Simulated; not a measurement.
# WSe2 (P6_3/mmc): a band-gap study from PBE to G0W0 at the band limit

Wanted: the gap of WSe2 (P6_3/mmc) by functionals, hybrids and G0W0, carried to the basis limit, with what remains uncertain.

Method: density functionals, hybrids, G0W0, plane waves, PAW.

The database entry behind the starting cell differs from later determinations by our own check (a about 0.2 % long), so it need not match the best structure at ambient conditions.

## (1) Set-up

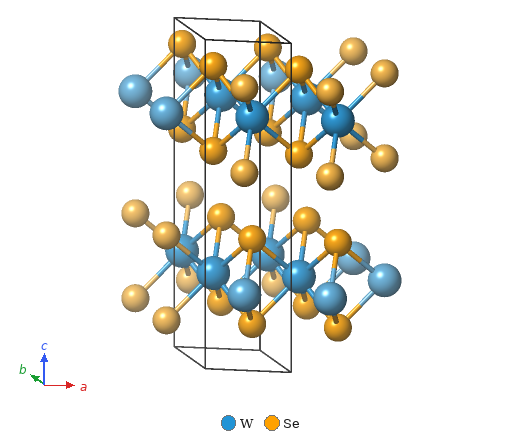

The cell as given, slightly off an axis (tungsten blue, selenium orange). 2×2×1 cells are drawn. Some periodic images of atoms are drawn too.

Structure file:

```cif
data_structure
_symmetry_space_group_name_H-M 'P6_3/mmc'
_symmetry_Int_Tables_number 194
_cell_length_a 3.2900
_cell_length_b 3.2900
_cell_length_c 12.9700
_cell_angle_alpha 90.000
_cell_angle_beta 90.000
_cell_angle_gamma 120.000
_cell_volume 121.58
loop_
_atom_site_label
_atom_site_type_symbol
_atom_site_symmetry_multiplicity
_atom_site_Wyckoff_symbol
_atom_site_fract_x
_atom_site_fract_y
_atom_site_fract_z
_atom_site_occupancy
W1 W 2 c 0.33333 0.66667 0.25000 1
Se1 Se 4 f 0.33333 0.66667 0.62100 1
```

The cell and positions come from the Crystallography Open Database and are kept as given unless a step says otherwise. Spin-orbit coupling is left out unless a step names it. The default PAW set here is soft_2. Its files were made with PBE.

## (2) PBE bands

The cheap functional maps the bands first; the places of the edges decide which points the dearer methods must see.

This step: DFT, PBE, plane waves, PAW.

input.yaml reads:

```yaml
crystal:
  lattice:
    - [3.29, 0.0, 0.0]
    - [-1.645, 2.8492235785, 0.0]
    - [0.0, 0.0, 12.97]
  atoms:
    - { symbol: W, position: [0.3333333333, 0.6666666667, 0.25] }
    - { symbol: W, position: [0.6666666667, 0.3333333333, 0.75] }
    - { symbol: Se, position: [0.3333333333, 0.6666666667, 0.621] }
    - { symbol: Se, position: [0.6666666667, 0.3333333333, 0.121] }
    - { symbol: Se, position: [0.3333333333, 0.6666666667, 0.879] }
    - { symbol: Se, position: [0.6666666667, 0.3333333333, 0.379] }
kpoints:
  mp_grid: { grid: [12, 12, 2] }
  band_path:
    path:
      - [[0.0, 0.0, 0.0], [0.5, 0.0, 0.0], [0.33333333, 0.33333333, 0.0], [0.0, 0.0, 0.0], [0.0, 0.0, 0.5], [0.5, 0.0, 0.5], [0.33333333, 0.33333333, 0.5], [0.0, 0.0, 0.5]]
      - [[0.5, 0.0, 0.5], [0.5, 0.0, 0.0]]
      - [[0.33333333, 0.33333333, 0.5], [0.33333333, 0.33333333, 0.0]]
    npoints: 10
hamiltonian:
  xc: pbe
scf:
  occupations: { method: fermi_dirac, width: 0.02 }
  n_extra_bands: 6
output:
  eigenvalues: true
  forces: true
  stress: true
  write_density: true
  write_potential: true
  elf: true
  volumetric_format: npy
```

Command:

```bash
$ dft run input.yaml --threads 3 --pin off --max-ram 92160MiB --backend cuda --events-out ev --progress --plain --runs-dir out --devices 1 --max-vram 13GiB  # rebuilt from the run's record
```

Numbers of over 12 decimals in the logs are rounded to 6 here.

The log of the run:

```text
scf.n_extra_bands = 6 over 46 filled bands (N_el = 92.0): the run solves 52 bands
GPUs: using 1 of 1 available (devices: 1).
Engine: dft, x86_64-unknown-linux-gnu
Pseudopotentials: kind: paw
Pseudopotential: W, paw, valence charge 14, recommended cutoff 420 eV (normal), W.paw
Pseudopotential: Se, paw, valence charge 16, recommended cutoff 420 eV (normal), Se.paw
Functional definition: PBE
  parameter kappa = 0.804
  parameter beta = 0.066725
  exchange = pbe_x(kappa = kappa, mu = beta*pi^2/3)
  correlation = pbe_c(beta = beta)
device memory: the entry about to start is reckoned to put 4.0 GiB on a device that reports 24.5 GiB free (of which the cap on the GPU budget leaves the run 13.0 GiB)
GPU FFT provider: cuFFT
GPU libraries: cuBLAS 13.8.2, cuFFT 12.4.0, cuSOLVER 12.3.4
Crystal: 6 atoms, lattice volume = 121.580 Å³
Basis set: ecut = 420 eV, 2419 PW (Γ), exchange–correlation on 48×48×180 points (8 copies of the dense FFT grid, shifted against one another)
Bands: 52, of which v1, the nominal top of the filled ones, is band 46 counted from 1 (45 counted from 0)
Symmetry: 24 space group operations
Space group: P63/mmc (ITA 194), of the structure as read, at distance tolerance 5.0e-5 Å
k-points: 38 of 288
Non-local potential: W, projectors of the file, l = 0: 3, l = 1: 2, l = 2: 2, l = 3: 1
Non-local potential: Se, projectors of the file, l = 0: 2, l = 1: 2, l = 2: 3, l = 3: 1
PAW form: soft (Blöchl's): semilocal exchange-correlation on the pseudo side does not see the compensation charge
PAW one-centre angular grid: W, 590 points (default); XC on 64 Gauss nodes
PAW one-centre angular grid: Se, 590 points (default); XC on 64 Gauss nodes
Initial density: superposition of atomic densities (neutral atoms: chi_scale 0, normalization atom), corrected by the library's trained network
Initial wavefunctions: pseudopotential atomic-orbital guess
GPU buffer pool allocated for 51840 grid points (all kernels)
GPU transforms: local potential and band sums: pruned to the plane-wave sphere, on 24×24×90
Functional: x = pbe(κ = 0.804, μ = 0.219515), c = pbe(β = 0.066725)
SCF iter   1: F=—  HF=-42649.195836 eV  |F-HF|=—  |Δ(HF+E_count)|=         —  Δρ=4.31e-3  dr2=5.43e-3  ethr=1.77e-3  ⟨swp⟩=6.0  Hψ=6975  notcnv=0
preconditioner: auto → Resta (q_TF=auto, 2.604 Å⁻¹)  ε∞=7.4  [insulator: Δε(μ)=0.971 eV  Ē_g=7.989 eV  σ=0.020 eV  W_gap=1.00  n_scr=40 (ndim 8)  ℏωp=20.2 eV  f_vac=0.044  D(μ)=0.00/eV (n_scr^D=0)  ε∞_Penn≈7.4]
SCF iter   2: F=—  HF=-42649.204492 eV  |F-HF|=—  |Δ(HF+E_count)|=   8.66e-3  Δρ=2.52e-3  dr2=1.82e-3  ethr=5.90e-6  ⟨swp⟩=2.0  Hψ=3479  notcnv=0  defer=19
SCF iter   3: F=—  HF=-42649.208948 eV  |F-HF|=—  |Δ(HF+E_count)|=   4.46e-3  Δρ=3.30e-4  dr2=2.88e-4  ethr=1.98e-6  ⟨swp⟩=2.0  Hψ=2870  notcnv=0  defer=19
SCF iter   4: F=—  HF=-42649.209022 eV  |F-HF|=—  |Δ(HF+E_count)|=   7.41e-5  Δρ=8.66e-5  dr2=3.67e-6  ethr=3.13e-7  ⟨swp⟩=2.0  Hψ=3596  notcnv=0  defer=19
SCF iter   5: F=—  HF=-42649.209012 eV  |F-HF|=—  |Δ(HF+E_count)|=   9.98e-6  Δρ=2.95e-5  dr2=6.29e-7  ethr=3.99e-9  ⟨swp⟩=2.0  Hψ=3403  notcnv=0  defer=19
SCF iter   6: F=-42649.209014 eV  HF=-42649.209014 eV  |F-HF|=6.67e-8  |Δ(HF+E_count)|=   1.64e-6  Δρ=7.44e-6  dr2=7.75e-8  ethr=1.09e-10  ⟨swp⟩=9.1  Hψ=15449  notcnv=0
SCF 1 converged in 6 iterations: F = -42649.209014 eV  dr2 = 7.75e-8
[...]
device memory: the entry about to start is reckoned to put 2.7 GiB on a device that reports 24.6 GiB free (of which the cap on the GPU budget leaves the run 13.0 GiB)
NSCF: frozen V_eff on 93 k-points
SCF converged after 6 iterations
Free energy (F): -42649.209014 eV
Harris-Foulkes:  -42649.209014 eV  (|F-HF|=6.67e-8)
Internal energy: -42649.209014 eV  (E = F + TS)
E sigma→0 (E₀):  -42649.209014 eV
Fermi energy:    13.426762 eV
--- Per-component energies (eV) ---
  E_band       = -1683.245353
  E_kinetic    = 1379.655107
  E_local      = -11426.392764  (includes V_loc(G=0)·N_el)
  E_nonlocal   = -2379.712476
  E_hartree    = 5496.521364
  E_xc         = -953.321366
  E_vxc        = -873.931480  (∫ρ·V_xc dr)
  E_paw        = -24771.110947  (= ΣΔE_a)
  E_vpaw       = 624.109458  (= ΣTr[D̂ρ^β])
  E_aug_tail   = -0.002475  (compensation charges beyond the density's cutoff)
  E_ewald      = -9994.845457
  E_smearing   = -0.000000  (= −TS)
  E_closure    = 0.000000  (closes the sum)
  Σ components = -42649.209014   (vs F -42649.209014, Δ=0.00e0)
--- Forces (eV/Å), atoms counted from 1 ---
  atom   1  W      0.00000000    -0.00000000     0.00000000
  atom   2  W      0.00000000     0.00000000     0.00000000
  atom   3  Se    -0.00000000    -0.00000000    -0.16917715
  atom   4  Se     0.00000000     0.00000000    -0.16917715
  atom   5  Se    -0.00000000    -0.00000000     0.16917715
  atom   6  Se    -0.00000000     0.00000000     0.16917715
  max |Σ_I F_I| component: 9.25e-18 eV/Å
--- Stress (GPa, compression-positive) ---
        3.380195      -0.000000       0.000000
       -0.000000       3.380195       0.000000
        0.000000       0.000000       4.371039
  P = ⅓ Tr σ = 3.7105 GPa (37.105 kbar)
--- Band table (eV; the first three rows and the last of 38) ---
  k-point 0: bands = [... 42 lower, 11.4570, 11.8529, 11.8903, 12.9575, 15.5965, 15.5965, 15.6470, 15.6470, ... 2 higher]
  k-point 1: bands = [... 42 lower, 11.4294, 11.4294, 12.7410, 12.7410, 15.6020, 15.6020, 15.6020, 15.6020, ... 2 higher]
  k-point 2: bands = [... 42 lower, 11.3931, 11.8773, 12.0810, 12.7852, 15.3666, 15.4010, 15.4479, 15.5227, ... 2 higher]
  k-point 37: bands = [... 42 lower, 10.2229, 10.2229, 12.6170, 12.6170, 14.2840, 14.2840, 15.3886, 15.3886, ... 2 higher]
```

Run time: 9.3 s. Hardware: 1 × NVIDIA H100 80GB HBM3 (shared by 6 runs) with 3 threads of AMD EPYC 7R13 (Zen 3), shared host; peak memory 1 GiB.

Reading the cycles: dr2 is the Hartree energy of the density residual (eV), the measure of convergence; HF is the Harris–Foulkes estimate of the energy, which meets the free energy F at convergence.

This step gave:

| Item | Value |
| --- | --- |
| pressure | 3.710 GPa |
| filled bands | 46 |
| gap | 0.9743 eV |
| valence top at | Γ |
| conduction bottom at | k = (0.167, 0.167, 0.000) |
| least direct gap | 1.527 eV |

The gap is indirect, with the least direct gap 0.55 eV higher.

The electronic bands at the labelled points (eV, zero at the top of the highest nominally filled band):

```
    point  band 43  band 44  band 45  band 46  band 47  band 48  band 49  band 50
        Γ    -1.50    -1.10    -1.07     0.00     2.64     2.64     2.69     2.69
        M    -1.43    -1.36    -1.28    -1.11     2.13     2.17     2.31     2.65
        K    -2.55    -2.55    -0.45    -0.20     1.33     1.33     1.90     3.08
        Γ    -1.50    -1.10    -1.07     0.00     2.64     2.64     2.69     2.69
        A    -1.53    -1.53    -0.22    -0.22     2.64     2.64     2.64     2.64
        L    -1.34    -1.34    -1.24    -1.24     2.14     2.14     2.51     2.51
        H    -2.73    -2.73    -0.34    -0.34     1.33     1.33     2.43     2.43
        A    -1.53    -1.53    -0.22    -0.22     2.64     2.64     2.64     2.64
jump to L    -1.34    -1.34    -1.24    -1.24     2.14     2.14     2.51     2.51
        M    -1.43    -1.36    -1.28    -1.11     2.13     2.17     2.31     2.65
jump to H    -2.73    -2.73    -0.34    -0.34     1.33     1.33     2.43     2.43
        K    -2.55    -2.55    -0.45    -0.20     1.33     1.33     1.90     3.08
```

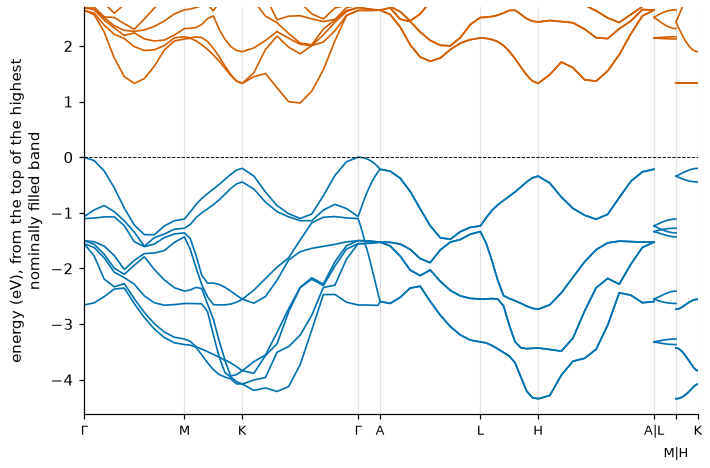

Electronic bands along the path; lines of filled and empty bands in two colours.

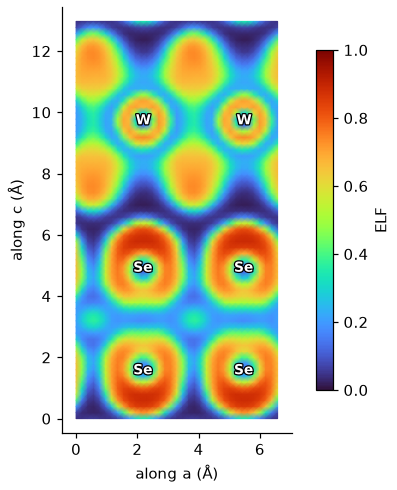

ELF in the ac plane at fractional y = 0.333, with atoms of W and Se within 0.2 Å of it. It is the smooth field of the valence electrons, not physical close to the nuclei.

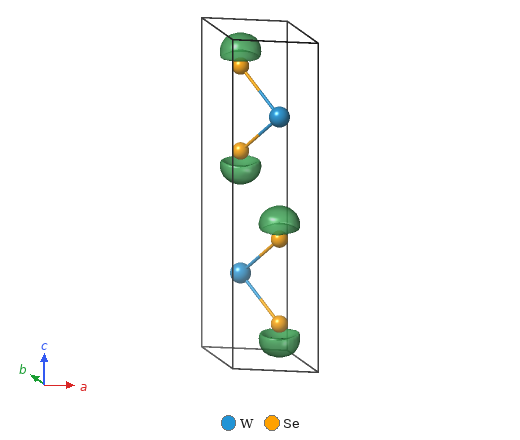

Surface of ELF = 0.81.

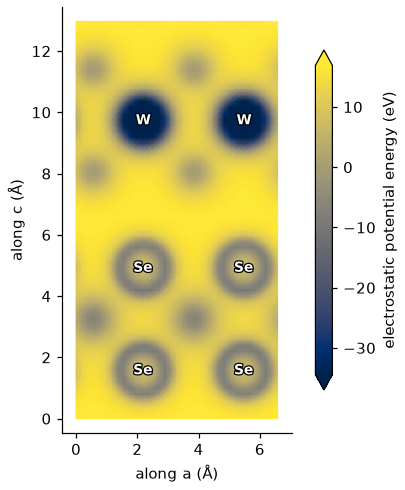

Electrostatic potential energy in the ac plane at fractional y = 0.333, with atoms of W and Se within 0.2 Å of it. With pseudopotentials it is smooth inside the atoms' cores, unlike the true potential.

## (3) LDA

A second semilocal functional shows how much of the gap hangs on that choice alone.

This step: DFT, LDA, plane waves, PAW.

input.yaml, the sections that differ from step 2:

```yaml
kpoints:
  mp_grid: { grid: [12, 12, 2] }
  band_path:
    path:
      - [0.0, 0.0, 0.0]
      - [0.5, 0.0, 0.0]
      - [0.33333333, 0.33333333, 0.0]
      - [0.0, 0.0, 0.5]
      - [0.5, 0.0, 0.5]
      - [0.33333333, 0.33333333, 0.5]
      - [0.1666666667, 0.1666666667, 0.0]
    npoints: 1
hamiltonian:
  xc: lda
scf:
  occupations: { method: fixed }
  n_extra_bands: 6
# crystal, output: as in step 2
```

The log of the run:

```text
[...]
GPUs: using 1 of 1 available (devices: 1).
[...]
GPU FFT provider: cuFFT
GPU libraries: cuBLAS 13.8.2, cuFFT 12.4.0, cuSOLVER 12.3.4
Crystal: 6 atoms, lattice volume = 121.580 Å³
Basis set: ecut = 420 eV, 2419 PW (Γ)
Bands: 52, of which v1, the nominal top of the filled ones, is band 46 counted from 1 (45 counted from 0)
Symmetry: 24 space group operations
[...]
k-point 0: bands = [... 42 lower, 11.1246, 11.4955, 11.5985, 12.6219, 15.2498, 15.2498, 15.3008, 15.3008, ... 2 higher]
  k-point 1: bands = [... 42 lower, 11.0972, 11.0972, 12.4120, 12.4120, 15.2556, 15.2556, 15.2556, 15.2556, ... 2 higher]
  k-point 2: bands = [... 42 lower, 11.0674, 11.5228, 11.7896, 12.4492, 14.9970, 15.0398, 15.0880, 15.1727, ... 2 higher]
  k-point 37: bands = [... 42 lower, 9.9111, 9.9111, 12.2658, 12.2658, 13.9209, 13.9209, 14.9976, 14.9976, ... 2 higher]
[key lines of the parts left out:]
SCF converged after 7 iterations
Free energy (F): -41796.326314 eV
Fermi energy:    12.621870 eV
P = ⅓ Tr σ = -3.9861 GPa (-39.861 kbar)
```

The job ended after 3.4 s (1 × NVIDIA H100 80GB HBM3 (shared by 6 runs) with 3 threads; peak memory 1 GiB).

Numbers from this step:

```yaml
pressure: -3.986 GPa
gap: 0.9204 eV
valence_top_at: Γ
conduction_bottom_at: k = (0.167, 0.167, 0.000)
least_direct_gap: 1.510 eV
```

The gap stands −0.05 eV against PBE.

## (4) PBEsol

This step: DFT, PBEsol, plane waves, PAW.

input.yaml, as its differences from that of step 3:

```diff
@@ -25,3 +25,3 @@
 hamiltonian:
-  xc: lda
+  xc: pbesol
 scf:
@@ -33,5 +33 @@
   stress: true
-  write_density: true
-  write_potential: true
-  elf: true
-  volumetric_format: npy
```

The log of the run:

```text
[...]
GPUs: using 1 of 1 available (devices: 1).
[...]
GPU FFT provider: cuFFT
GPU libraries: cuBLAS 13.8.2, cuFFT 12.4.0, cuSOLVER 12.3.4
Crystal: 6 atoms, lattice volume = 121.580 Å³
Basis set: ecut = 420 eV, 2419 PW (Γ), exchange–correlation on 48×48×180 points (8 copies of the dense FFT grid, shifted against one another)
[...]
k-point 0: bands = [... 42 lower, 11.3149, 11.6845, 11.7654, 12.8121, 15.4517, 15.4517, 15.5020, 15.5020, ... 2 higher]
  k-point 1: bands = [... 42 lower, 11.2874, 11.2874, 12.5975, 12.5975, 15.4578, 15.4578, 15.4578, 15.4578, ... 2 higher]
  k-point 2: bands = [... 42 lower, 11.2518, 11.7110, 11.9582, 12.6390, 15.2127, 15.2442, 15.2921, 15.3807, ... 2 higher]
  k-point 37: bands = [... 42 lower, 10.0902, 10.0902, 12.4611, 12.4611, 14.1248, 14.1248, 15.2027, 15.2027, ... 2 higher]
[key lines of the parts left out:]
SCF converged after 7 iterations
Free energy (F): -42213.522954 eV
Fermi energy:    12.812091 eV
P = ⅓ Tr σ = -1.2449 GPa (-12.449 kbar)
```

It took 4.6 s on 1 × NVIDIA H100 80GB HBM3 (shared by 6 runs) with 3 threads; peak memory 0.96 GiB; 5.3 s of CPU time.

This step gave:

- pressure: -1.245 GPa
- gap: 0.9387 eV
- valence top at: Γ
- conduction bottom at: k = (0.167, 0.167, 0.000)
- least direct gap: 1.518 eV

The gap stands −0.04 eV against PBE.

## (5) PBE+SOC

The many-body steps leave out spin-orbit coupling, so its effect is taken from a two-component run, with twice the bands.

This step: DFT, PBE with spin-orbit coupling, plane waves, PAW.

input.yaml, as its differences from that of step 4:

```diff
@@ -25,6 +25,9 @@
 hamiltonian:
-  xc: pbesol
+  xc: pbe
 scf:
-  occupations: { method: fixed }
-  n_extra_bands: 6
+  occupations: { method: fermi_dirac, width: 0.02 }
+  n_extra_bands: 12
+magnetization:
+  noncollinear: true
+  spin_orbit: true
 output:
```

The log of the run:

```text
[...]
GPUs: using 1 of 1 available (devices: 1).
[...]
non-collinear run that drives no moment, with spin-orbit: no starting moment large enough to seed its density (crystal.atoms[].spin), no starting occupations that ask for one, no magnetisation constraint and no magnetic field, so the semilocal B_xc is pinned to zero
[...]
k-point 1: bands = [... 88 lower, 12.7978, 12.7978, 12.7978, 12.7978, 15.4462, 15.4462, 15.4462, 15.4462, ... 8 higher]
  k-point 2: bands = [... 88 lower, 12.1066, 12.1066, 12.8431, 12.8431, 15.3003, 15.3003, 15.3779, 15.3779, ... 8 higher]
  k-point 37: bands = [... 88 lower, 12.4064, 12.4064, 12.8564, 12.8564, 14.2406, 14.2406, 14.2808, 14.2808, ... 8 higher]
[key lines of the parts left out:]
SCF converged after 9 iterations
Magnetization: |M| = 0.0000 μB,  M = (+0.0000, +0.0000, +0.0000) μB
Free energy (F): -42699.066695 eV
Fermi energy:    13.457942 eV
P = ⅓ Tr σ = 3.7148 GPa (37.148 kbar)
```

Elapsed: 8.2 s, on 1 × NVIDIA H100 80GB HBM3 (shared by 6 runs) with 3 threads; peak memory 1.1 GiB.

This step gave:

| Quantity | Value |
| --- | --- |
| pressure | 3.715 GPa |
| gap | 0.9048 eV |
| valence top at | Γ |
| conduction bottom at | k = (0.167, 0.167, 0.000) |
| least direct gap | 1.313 eV |

The gap stands −0.07 eV against PBE.

## (6) r2SCAN

r2SCAN sits between gradient functionals and hybrids in what it does to gaps, at little more than semilocal cost.

This step: DFT, r2SCAN, plane waves, PAW.

input.yaml, as its differences from that of step 5:

```diff
@@ -25,9 +25,6 @@
 hamiltonian:
-  xc: pbe
+  xc: r2scan
 scf:
-  occupations: { method: fermi_dirac, width: 0.02 }
-  n_extra_bands: 12
-magnetization:
-  noncollinear: true
-  spin_orbit: true
+  occupations: { method: fixed }
+  n_extra_bands: 6
 output:
```

The log of the run:

```text
[...]
GPUs: using 1 of 1 available (devices: 1).
[...]
GPU FFT provider: cuFFT
GPU libraries: cuBLAS 13.8.2, cuFFT 12.4.0, cuSOLVER 12.3.4
Crystal: 6 atoms, lattice volume = 121.580 Å³
Basis set: ecut = 500 eV, 3053 PW (Γ), exchange–correlation on 96×96×384 points (64 copies of the dense FFT grid, shifted against one another)
[...]
k-point 0: bands = [... 42 lower, 11.1738, 11.5945, 11.6628, 12.7919, 15.5552, 15.5552, 15.6072, 15.6072, ... 2 higher]
  k-point 1: bands = [... 42 lower, 11.1447, 11.1447, 12.5507, 12.5507, 15.5583, 15.5583, 15.5583, 15.5583, ... 2 higher]
  k-point 2: bands = [... 42 lower, 11.1057, 11.6831, 11.7934, 12.6123, 15.3383, 15.3910, 15.4341, 15.4644, ... 2 higher]
  k-point 37: bands = [... 42 lower, 9.8808, 9.8808, 12.4224, 12.4224, 14.2038, 14.2038, 15.3825, 15.3825, ... 2 higher]
[key lines of the parts left out:]
SCF converged after 8 iterations
Free energy (F): -42710.723478 eV
Fermi energy:    12.791871 eV
P = ⅓ Tr σ = 1.6869 GPa (16.869 kbar)
```

Run time: 7.5 s. Hardware: 1 × NVIDIA H100 80GB HBM3 (shared by 6 runs) with 3 threads; peak memory 1.1 GiB; 11 s of CPU time.

Numbers from this step:

```
pressure             : 1.687 GPa
gap                  : 1.095 eV
valence top at       : Γ
conduction bottom at : k = (0.167, 0.167, 0.000)
least direct gap     : 1.645 eV
```

The gap stands +0.12 eV against PBE.

## (7) HSE06

HSE06 mixes in a quarter of exact exchange at short range. Exchange couples all pairs of k points, which makes a full band path dear, so levels are read on the mesh and at chosen points.

This step: DFT, HSE06, plane waves, PAW.

input.yaml, as its differences from that of step 6:

```diff
@@ -13,3 +13,3 @@
 kpoints:
-  mp_grid: { grid: [12, 12, 2] }
+  mp_grid: { grid: [6, 6, 2] }
   band_path:
@@ -25,3 +25,3 @@
 hamiltonian:
-  xc: r2scan
+  xc: hse06
 scf:
@@ -31,3 +31,5 @@
   eigenvalues: true
-  forces: true
-  stress: true
+  write_density: true
+  write_potential: true
+  elf: true
+  volumetric_format: npy
```

The log of the run:

```text
[...]
GPUs: using 1 of 1 available (devices: 1).
[...]
davidson cushion auto → on  (no smearing: the cushion is to keep the highest requested band from converging to the state above it; pin scf.eigensolver.cushion to override)
[...]
GPU FFT provider: cuFFT
GPU libraries: cuBLAS 13.8.2, cuFFT 12.4.0, cuSOLVER 12.3.4
Crystal: 6 atoms, lattice volume = 121.580 Å³
Basis set: ecut = 420 eV, 2419 PW (Γ)
[...]
Fermi energy:    12.634012 eV
[...]
--- Band table (eV; the first three rows and the last of 14) ---
  k-point 0: bands = [... 42 lower, 10.9438, 11.3276, 11.4059, 12.6340, 15.9085, 15.9085, 15.9617, 15.9617, ... 2 higher]
  k-point 1: bands = [... 42 lower, 10.9119, 10.9119, 12.3695, 12.3695, 15.9102, 15.9102, 15.9102, 15.9102, ... 2 higher]
  k-point 2: bands = [... 42 lower, 10.5129, 11.3510, 11.4050, 11.8830, 14.8410, 15.4521, 15.4583, 15.5447, ... 2 higher]
  k-point 13: bands = [... 42 lower, 9.5026, 9.5026, 12.2768, 12.2768, 14.4100, 14.4100, 15.6929, 15.6929, ... 2 higher]
[key lines of the parts left out:]
Free energy (F): -42657.166890 eV
```

Elapsed: 25 s, on 1 × NVIDIA H100 80GB HBM3 (shared by 6 runs) with 3 threads; peak memory 1.5 GiB.

Numbers from this step:

- gap: 1.446 eV
- valence top at: Γ
- conduction bottom at: k = (0.167, 0.167, 0.000)
- least direct gap: 1.985 eV

The gap stands +0.47 eV against PBE.

(Continued in part 2 of 3.)

[Paths, hosts, dates, memory and timing lines, banners, echoed tables and standing remarks are left out of the program output.]

[Logs are printed without paths, hosts, clocks, repeated set-up lines and the standing remarks that a program may print on its own settings, such as how far it seeks lower states.]

[Runs of the session that timed out or met a known fault of the program may be left out.]

[Cells called generated may have been cut or substituted from an entry of the Crystallography Open Database or the Materials Project.]

[Hosts, paths, dates, database ids (printed as entryN), source tags and the programs' standing remarks are cut or masked in the printed files.]
